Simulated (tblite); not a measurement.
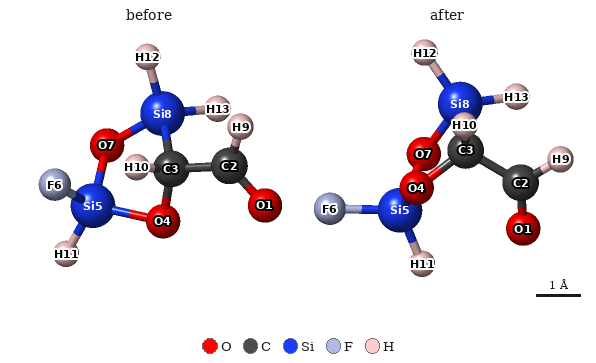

The structure of C2H5FO3Si2 before (left) and after (right) a relaxation, at one scale.

The picture is a ball-and-stick view, seen at a tilt.

The calculation used GFN2-xTB geometry optimisation, gas phase in tblite 0.8.0. 

**What changed between the two?**

The energy falls by 1.730 eV in 88 geometry steps. The largest move after the best rigid fit is that of O4, 1.69 Å. Largest moves by element: O 1.69 Å, F 1.44 Å, H 1.39 Å, C 0.62 Å, Si 0.30 Å. Among the contacts that change: O4–Si5 1.731 → 1.617 Å, C3–Si8 1.867 → 1.978 Å, O7–Si8 1.722 → 1.612 Å, Si5–F6 1.690 → 1.597 Å. Bond angles that change, for instance: C3–O4–Si5 96.7° → 114.8°, Si5–O7–Si8 99.7° → 116.7°, C2–C3–Si8 113.1° → 101.4°. Among other motions, torsion angles change about C3–O4 by about 100°, O4–Si5 by about 95°, C3–Si8 by about 70°.

Run time: the GFN2-xTB geometry optimisation behind this (13 atoms in its input) needed 0.66 s on one thread of Arm Neoverse V1, with a peak memory of 0.17 GiB. The host was shared with other jobs, which can slow a run.
